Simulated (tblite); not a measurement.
Geometry relaxation of CH₁₀O₂Si₃

The run: geometry relaxation of CH₁₀O₂Si₃. Method and program: GFN2-xTB geometry optimisation, gas phase (tblite 0.8.0).

It belongs to a series of runs on one base structure; here: constitutional isomer.

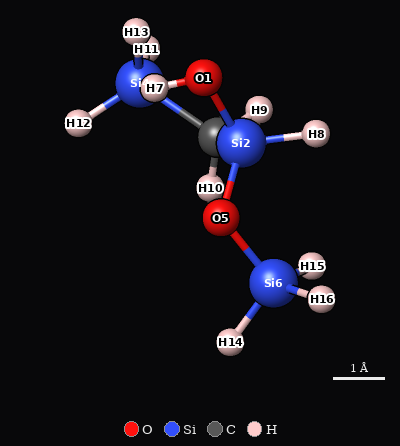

**Figure 1.** The structure as given in the input (ball-and-stick view, seen at an oblique angle; atoms are numbered from 1 in the order of the input). Bond lengths as drawn: C–H 1.11 to 1.12 Å, C–Si 1.84 to 1.89 Å, H–O 1.00 Å, H–Si 1.45 to 1.49 Å and O–Si 1.69 to 1.72 Å.

Input
```
{"job": {"kind": "relax", "xc": "GFN2-xTB", "basis": "xTB"}, "charge": 0, "multiplicity": 1}
O     -0.727300    -2.086000    -0.314300
Si     0.285500    -0.884100     0.387300
C     -0.761600     0.494700     1.002400
Si    -2.480100     0.514000     0.212100
O      1.472300    -0.421900    -0.726100
Si     2.820700     0.352900    -0.032900
H     -1.099400    -1.653300    -1.132100
H      0.951900    -1.491400     1.573300
H     -0.958200     0.331400     2.090900
H     -0.265000     1.471000     0.843600
H     -3.446400     1.043000     1.205500
H     -2.528900     1.356600    -0.963500
H     -2.856500    -0.856200    -0.134100
H      3.115800     1.549100    -0.856600
H      2.473900     0.831900     1.318000
H      3.995700    -0.542600     0.050300
```

The first line tells a small driver script what to run in tblite; the rest is the geometry in Å.

Launched with:
```bash
OMP_NUM_THREADS=1 python <driver script> task.json out
```

What the program printed
```
step      E/eV     max force
  0    -562.79364    2.784
  1    -563.07594    1.543
  2    -563.18942    1.097
  3    -563.24163    0.973
  4    -563.31491    0.642
  5    -563.34541    0.553
  6    -563.39563    0.672
  7    -563.43022    0.752
  8    -563.46047    0.464
  9    -563.47837    0.364
 10    -563.49391    0.388
 11    -563.50936    0.386
 12    -563.52600    0.411
 13    -563.54056    0.315
 14    -563.55067    0.317
 15    -563.55914    0.258
 16    -563.56875    0.226
 17    -563.57765    0.208
 18    -563.58496    0.240
 19    -563.59079    0.184
 20    -563.59513    0.165
 21    -563.59851    0.136
 22    -563.60152    0.155
 23    -563.60477    0.164
 24    -563.60848    0.126
 25    -563.61207    0.127
 26    -563.61497    0.106
 27    -563.61783    0.142
 28    -563.62163    0.160
 29    -563.62667    0.188
 30    -563.63238    0.222
 31    -563.63754    0.195
 32    -563.64116    0.129
 33    -563.64346    0.117
 34    -563.64530    0.116
 35    -563.64725    0.113
 36    -563.64958    0.168
 37    -563.65252    0.196
 38    -563.65510    0.120
 39    -563.65627    0.080
 40    -563.65703    0.076
 41    -563.65791    0.073
 42    -563.65911    0.101
 43    -563.66080    0.127
 44    -563.66248    0.102
 45    -563.66383    0.097
 46    -563.66495    0.077
 47    -563.66599    0.102
 48    -563.66711    0.093
 49    -563.66835    0.081
 50    -563.66988    0.086
 51    -563.67145    0.092
 52    -563.67287    0.081
 53    -563.67373    0.077
 54    -563.67429    0.107
 55    -563.67487    0.057
 56    -563.67573    0.072
 57    -563.67639    0.074
 58    -563.67672    0.050
 59    -563.67692    0.026
 60    -563.67703    0.024
 61    -563.67716    0.034
 62    -563.67732    0.037
 63    -563.67748    0.026
 64    -563.67760    0.032
 65    -563.67773    0.037
 66    -563.67794    0.040
 67    -563.67828    0.055
 68    -563.67875    0.056
 69    -563.67914    0.042
 70    -563.67934    0.035
 71    -563.67948    0.038
 72    -563.67971    0.046
 73    -563.68013    0.060
 74    -563.68072    0.065
 75    -563.68121    0.066
 76    -563.68153    0.058
 77    -563.68184    0.047
 78    -563.68233    0.074
 79    -563.68312    0.095
 80    -563.68401    0.096
 81    -563.68465    0.063
 82    -563.68503    0.073
 83    -563.68538    0.048
 84    -563.68576    0.037
 85    -563.68610    0.039
 86    -563.68635    0.062
 87    -563.68658    0.026
 88    -563.68683    0.032
 89    -563.68705    0.028
 90    -563.68713    0.026
 91    -563.68724    0.019
 92    -563.68734    0.021
 93    -563.68743    0.016
 94    -563.68749    0.015
 95    -563.68751    0.015
 96    -563.68753    0.011
 97    -563.68756    0.011
 98    -563.68759    0.021
 99    -563.68764    0.027
100    -563.68771    0.027
101    -563.68778    0.019
102    -563.68784    0.017
103    -563.68790    0.017
104    -563.68797    0.027
105    -563.68810    0.039
106    -563.68836    0.051
107    -563.68876    0.054
108    -563.68923    0.067
109    -563.68968    0.079
110    -563.69015    0.077
111    -563.69070    0.092
112    -563.69244    0.174
113    -563.69533    0.220
114    -563.69812    0.207
115    -563.69902    0.308
116    -563.70442    0.151
117    -563.70668    0.134
118    -563.70903    0.153
119    -563.70889    0.275
120    -563.71219    0.116
121    -563.71446    0.099
122    -563.71726    0.173
123    -563.72096    0.169
124    -563.72519    0.187
125    -563.72963    0.161
126    -563.73252    0.266
127    -563.73080    0.381
128    -563.73822    0.162
129    -563.73991    0.149
130    -563.74079    0.106
131    -563.74176    0.056
132    -563.74256    0.077
133    -563.74318    0.095
134    -563.74393    0.080
135    -563.74476    0.080
136    -563.74547    0.118
137    -563.74617    0.091
138    -563.74669    0.048
139    -563.74718    0.065
140    -563.74771    0.062
141    -563.74821    0.072
142    -563.74865    0.048
143    -563.74901    0.037
144    -563.74923    0.043
145    -563.74932    0.051
146    -563.74949    0.029
147    -563.74962    0.026
148    -563.74979    0.022
149    -563.74993    0.022
150    -563.75008    0.032
151    -563.75025    0.034
152    -563.75040    0.028
153    -563.75049    0.019
154    -563.75055    0.012
155    -563.75058    0.016
156    -563.75061    0.018
157    -563.75066    0.017
158    -563.75072    0.017
159    -563.75077    0.015
160    -563.75080    0.010
```

Trajectory as extended XYZ (Å, eV, eV/Å), 7 of the 161 frames kept, from step=0 to step=160
```
16
Properties=species:S:1:pos:R:3:forces:R:3 step=0 energy=-562.79364
O    -0.7273   -2.0860   -0.3143    1.1010   2.4280  -0.7030
Si    0.2855   -0.8841    0.3873    0.4990  -2.4950  -1.1310
C    -0.7616    0.4947    1.0024   -0.6820   1.1780   0.7190
Si   -2.4801    0.5140    0.2121   -0.5070   0.0530   0.4550
O     1.4723   -0.4219   -0.7261    0.3490   0.4760   1.9890
Si    2.8207    0.3529   -0.0329   -0.4270  -0.0640  -0.7280
H    -1.0994   -1.6533   -1.1321    0.4810  -1.1410   1.1480
H     0.9519   -1.4914    1.5733   -0.2870  -0.1140  -0.5900
H    -0.9582    0.3314    2.0909    0.4370   0.3710  -0.7850
H    -0.2650    1.4710    0.8436   -0.2860  -0.4630   0.4070
H    -3.4464    1.0430    1.2055    0.1580  -0.0790  -0.2060
H    -2.5289    1.3566   -0.9635    0.0350   0.1850  -0.3380
H    -2.8565   -0.8562   -0.1341   -0.2460   0.1140   0.0160
H     3.1158    1.5491   -0.8566   -0.2270  -0.4260   0.0470
H     2.4739    0.8319    1.3180    0.0810  -0.0950  -0.1860
H     3.9957   -0.5426    0.0503   -0.4800   0.0700  -0.1130
16
Properties=species:S:1:pos:R:3:forces:R:3 step=27 energy=-563.61783
O    -0.4543   -2.0845   -0.5147    0.0750   0.0620   0.0140
Si    0.2421   -1.0095    0.4772   -0.0410   0.0730   0.0500
C    -0.8705    0.4307    1.0344    0.0630  -0.0070   0.0300
Si   -2.5849    0.5711    0.2486    0.0400  -0.0350  -0.0270
O     1.5323   -0.2915   -0.2133   -0.0030  -0.0430  -0.0830
Si    2.9364    0.4874   -0.0043   -0.0060  -0.0560   0.0330
H    -0.9894   -1.8549   -1.2699    0.0720   0.0680   0.0180
H     0.7206   -1.8800    1.5392   -0.0470  -0.0270   0.0000
H    -0.9888    0.3760    2.1156   -0.0050  -0.0210  -0.0010
H    -0.3345    1.3601    0.8398    0.0140   0.0110   0.0730
H    -3.5100    1.2292    1.1653   -0.0800   0.0740   0.0830
H    -2.5070    1.3574   -0.9820    0.0010   0.0310  -0.1090
H    -3.1153   -0.7506   -0.0761   -0.0830  -0.1130  -0.0200
H     2.9992    1.4837   -1.0747   -0.0400  -0.0730   0.0150
H     2.9434    1.1238    1.3171   -0.0030   0.0140  -0.0380
H     3.9731   -0.5393   -0.0788    0.0430   0.0400  -0.0380
16
Properties=species:S:1:pos:R:3:forces:R:3 step=53 energy=-563.67373
O    -0.4401   -1.9417   -0.6009    0.0040   0.0770   0.0070
Si    0.1944   -1.0164    0.5723    0.0280   0.0050   0.0170
C    -0.9334    0.4018    1.1511    0.0060  -0.0380   0.0180
Si   -2.5918    0.5517    0.2445    0.0040   0.0160  -0.0020
O     1.5760   -0.3641    0.0166    0.0140   0.0190  -0.0150
Si    2.9550    0.4719   -0.0562   -0.0150   0.0130   0.0140
H    -0.6070   -1.5822   -1.4695    0.0050  -0.0430   0.0430
H     0.5273   -1.9847    1.6067   -0.0220  -0.0100  -0.0430
H    -1.1479    0.2492    2.2082   -0.0040  -0.0030   0.0250
H    -0.3982    1.3504    1.0952   -0.0030  -0.0310  -0.0230
H    -3.4922    1.4140    1.0195   -0.0040  -0.0070  -0.0120
H    -2.4031    1.1588   -1.0798    0.0110  -0.0220  -0.0140
H    -3.2014   -0.7714    0.0872   -0.0230   0.0320   0.0050
H     2.8213    1.3245   -1.2377   -0.0040   0.0310   0.0180
H     3.1030    1.2504    1.1778   -0.0080  -0.0160  -0.0570
H     4.0303   -0.5033   -0.2116    0.0110  -0.0220   0.0180
16
Properties=species:S:1:pos:R:3:forces:R:3 step=80 energy=-563.68401
O    -0.4553   -1.9377   -0.5940    0.0290  -0.0350   0.0560
Si    0.2093   -1.0243    0.5703    0.0090  -0.0230  -0.0130
C    -0.9429    0.3468    1.2017   -0.0040   0.0020   0.0020
Si   -2.5610    0.5526    0.2378   -0.0600   0.0470  -0.0590
O     1.5269   -0.2955   -0.0469    0.0170  -0.0120   0.0100
Si    2.9310    0.5019   -0.0680   -0.0030  -0.0080  -0.0500
H    -0.6403   -1.5792   -1.4573   -0.0060   0.0040  -0.0190
H     0.6174   -2.0056    1.5664   -0.0220   0.0270  -0.0570
H    -1.1928    0.1503    2.2430    0.0080   0.0000   0.0230
H    -0.4013    1.2927    1.1935   -0.0170   0.0110   0.0360
H    -3.4021    1.5672    0.8884    0.0370  -0.0090  -0.0100
H    -2.2827    0.9969   -1.1379   -0.0140  -0.0220   0.0400
H    -3.3126   -0.7052    0.1929    0.0340   0.0090   0.0000
H     2.8410    1.3776   -1.2361   -0.0060   0.0020   0.0040
H     3.0685    1.2670    1.1704   -0.0020   0.0120   0.0280
H     3.9895   -0.4965   -0.2007    0.0020  -0.0040   0.0090
16
Properties=species:S:1:pos:R:3:forces:R:3 step=107 energy=-563.68876
O    -0.4376   -1.9962   -0.5614    0.0140  -0.0190   0.0490
Si    0.2270   -1.0363    0.5629    0.0100  -0.0010   0.0020
C    -0.9487    0.2955    1.2355   -0.0140  -0.0220  -0.0120
Si   -2.5148    0.5929    0.2090    0.0000   0.0100  -0.0290
O     1.4949   -0.2592   -0.1000    0.0070  -0.0060   0.0140
Si    2.8985    0.5414   -0.0892    0.0020  -0.0110   0.0060
H    -0.7340   -1.6547   -1.3996   -0.0090   0.0180  -0.0370
H     0.6939   -2.0057    1.5425    0.0050   0.0190  -0.0200
H    -1.2620    0.0116    2.2390   -0.0050  -0.0080   0.0260
H    -0.4034    1.2321    1.3476   -0.0020   0.0050  -0.0130
H    -3.2735    1.7004    0.8012   -0.0010   0.0140  -0.0180
H    -2.1986    0.9225   -1.1893    0.0160   0.0260   0.0430
H    -3.3574   -0.6058    0.2088    0.0030  -0.0210   0.0080
H     2.8242    1.4274   -1.2491   -0.0100  -0.0060  -0.0070
H     3.0194    1.2954    1.1601   -0.0190   0.0080   0.0050
H     3.9644   -0.4523   -0.1944    0.0040  -0.0040  -0.0160
16
Properties=species:S:1:pos:R:3:forces:R:3 step=133 energy=-563.74318
O    -0.4459   -2.3808   -0.1460    0.0260  -0.0080   0.0170
Si    0.2317   -1.2535    0.8015    0.0300   0.0220  -0.0170
C    -1.0310    0.0156    1.4332   -0.0210  -0.0460  -0.0800
Si   -1.9628    0.9319    0.0568    0.0120  -0.0480   0.0310
O     1.3682   -0.4487   -0.0417   -0.0520  -0.0590   0.0370
Si    2.4749    0.6847   -0.3459    0.0120   0.0100  -0.0280
H    -0.8767   -2.1582   -0.9664    0.0020   0.0130  -0.0150
H     0.9070   -2.0680    1.7995   -0.0390   0.0260   0.0190
H    -1.7625   -0.4895    2.0608   -0.0020  -0.0570   0.0380
H    -0.5327    0.7380    2.0732    0.0600   0.0610   0.0280
H    -2.9200    1.8674    0.6593    0.0100   0.0190  -0.0120
H    -1.0431    1.6646   -0.8174   -0.0220  -0.0010   0.0010
H    -2.7221   -0.0493   -0.7363    0.0060   0.0470  -0.0240
H     2.0344    1.3275   -1.5835    0.0100   0.0070  -0.0100
H     2.5191    1.6356    0.7645   -0.0160   0.0230   0.0280
H     3.7540   -0.0082   -0.4881   -0.0160  -0.0090  -0.0130
16
Properties=species:S:1:pos:R:3:forces:R:3 step=160 energy=-563.75080
O    -0.4117   -2.4412   -0.0893    0.0030  -0.0050   0.0030
Si    0.2265   -1.2959    0.8644   -0.0050  -0.0010   0.0030
C    -1.0610   -0.0273    1.4396    0.0020   0.0010   0.0080
Si   -1.8527    1.0015    0.0574   -0.0040  -0.0030   0.0000
O     1.4074   -0.5205    0.0618   -0.0040  -0.0020  -0.0010
Si    2.3756    0.6847   -0.4019    0.0030  -0.0040  -0.0030
H    -0.7753   -2.2358   -0.9463    0.0030   0.0020  -0.0040
H     0.8509   -2.0777    1.9191   -0.0040   0.0010  -0.0010
H    -1.8435   -0.5513    1.9881    0.0050   0.0000  -0.0090
H    -0.5956    0.6522    2.1529    0.0020  -0.0020  -0.0020
H    -2.8919    1.8664    0.6299    0.0030   0.0040   0.0030
H    -0.8551    1.8364   -0.6161    0.0040   0.0030  -0.0020
H    -2.4899    0.1248   -0.9369   -0.0030  -0.0030   0.0010
H     1.8208    1.2148   -1.6487    0.0020   0.0020   0.0010
H     2.4010    1.7067    0.6459   -0.0040   0.0030  -0.0020
H     3.6870    0.0711   -0.5962   -0.0010   0.0030   0.0030
```

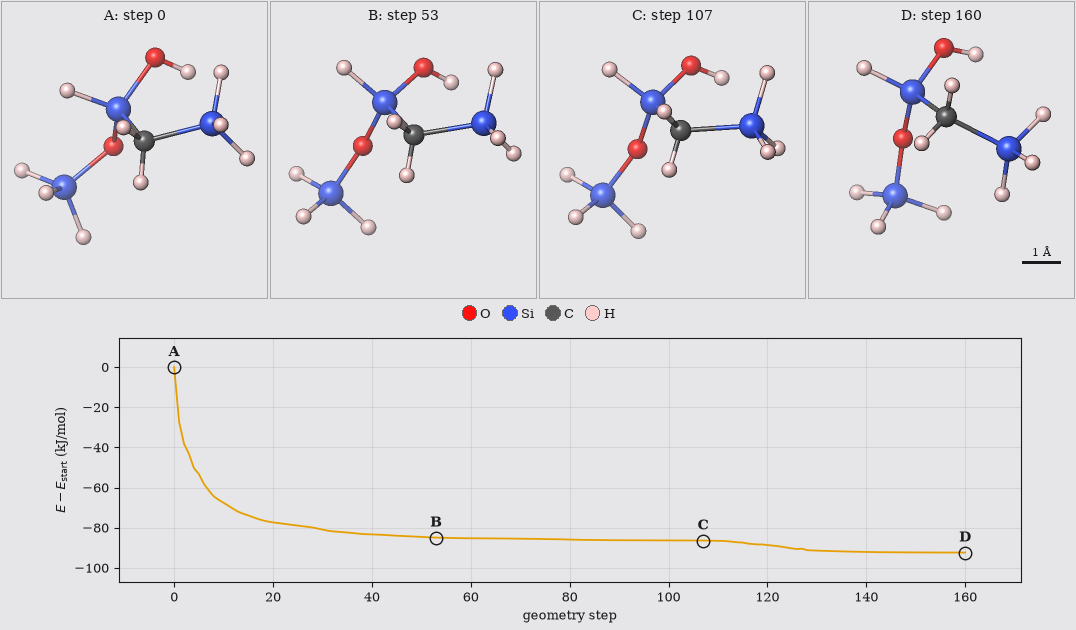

**Figure 2.** Frames of the relaxation (ball-and-stick view, seen at a tilt) above the curves, on which the letters mark them (steps are counted from 0).

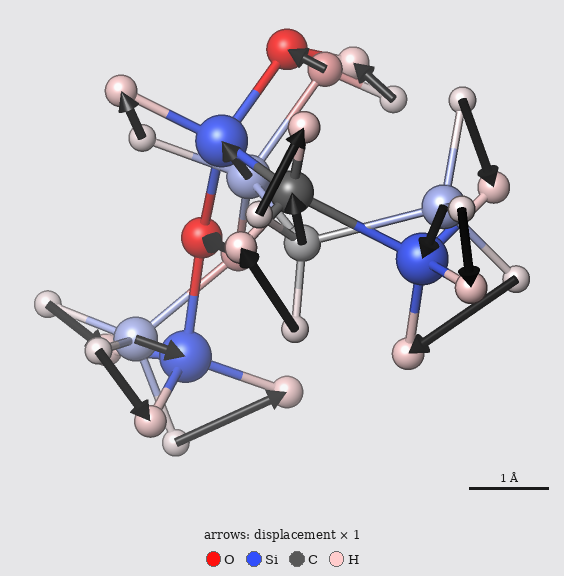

**Figure 3.** Start (faint) and end (solid) with the displacements as black arrows, at true length (ball-and-stick view, seen at a tilt). The two geometries are laid on each other by the best rigid fit. H12 moves most after the best rigid fit: 1.75 Å. Largest moves by element: H 1.75 Å, O 0.81 Å, Si 0.79 Å, C 0.74 Å. Among the contacts that change: O1–Si2 1.721 → 1.621 Å, O5–Si6 1.703 → 1.614 Å, Si2–O5 1.692 → 1.625 Å, Si2–C3 1.837 → 1.897 Å. Among the angles that change: Si2–O5–Si6 114.3° → 159.1°, Si2–O1–H7 104.5° → 121.8°, C3–Si2–H8 107.1° → 115.5°. The energy falls by 92.4 kJ/mol in 160 geometry steps. The largest force component goes from 2.5 to 0.009 eV/Å. (Atoms are counted from 1 in the order of the input.)

Summary

| quantity | value |
| --- | --- |
| outcome | converged |
| total energy | −563.7508 eV |
| hardware | 1 CPU thread, shared host |
| wall time | 2 s |
| peak memory | 0.18 GiB |

Hardware used: one thread of Arm Neoverse N1. The machine was shared with other jobs.
